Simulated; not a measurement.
Input file:

```
crystal:
  periodic: [false, false, false]
  atoms:
    - {symbol: C, position_ang: [-0.088791, 0.026561, -1.477166]}
    - {symbol: F, position_ang: [-0.330396, 0.938649, -0.470948]}
    - {symbol: H, position_ang: [0.689515, 0.421781, -2.133370]}
    - {symbol: H, position_ang: [-1.010051, -0.128449, -2.042685]}
    - {symbol: H, position_ang: [0.239435, -0.913478, -1.030064]}
    - {symbol: O, position_ang: [0.470791, -1.153052, 1.686352]}
    - {symbol: C, position_ang: [0.197253, -0.220336, 2.307137]}
    - {symbol: S, position_ang: [-0.167756, 1.028225, 3.160643]}
basis:
  gaussian: {orbitals: "def2-TZVPPD.json"}
hamiltonian: {xc: pbe0, dispersion: d4}
output: {orbitals: {seedname: orbitals}}
```

Command:

```sh
dft run in.yaml --threads 4 --pin off --events-out ev --progress --plain --max-ram 9574MiB
```

Geometry: PBE0-D4/def2-TZVP.

Method: RKS PBE0-D4/def2-TZVPPD.

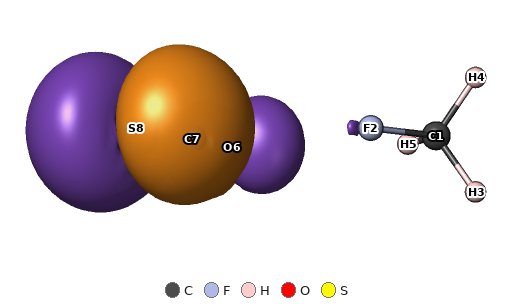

CH₃F···COS. The HOMO at ±0.1 Å⁻³ᐟ² (orange and purple are the two phases), seen from one side.

Q: Describe this orbital and give its energy.

A: It lies mainly on S8 (about 70 %), O6 (about 15 %) and C7 (about 10 %); largely a lone pair of S8. Its energy is −8.46 eV.

Time and hardware: the PBE0-D4/def2-TZVPPD run behind this (8 atoms in its input) took 2.4 s of wall time on 4 threads of Arm Neoverse V2. The host was shared, and the program was a development build.
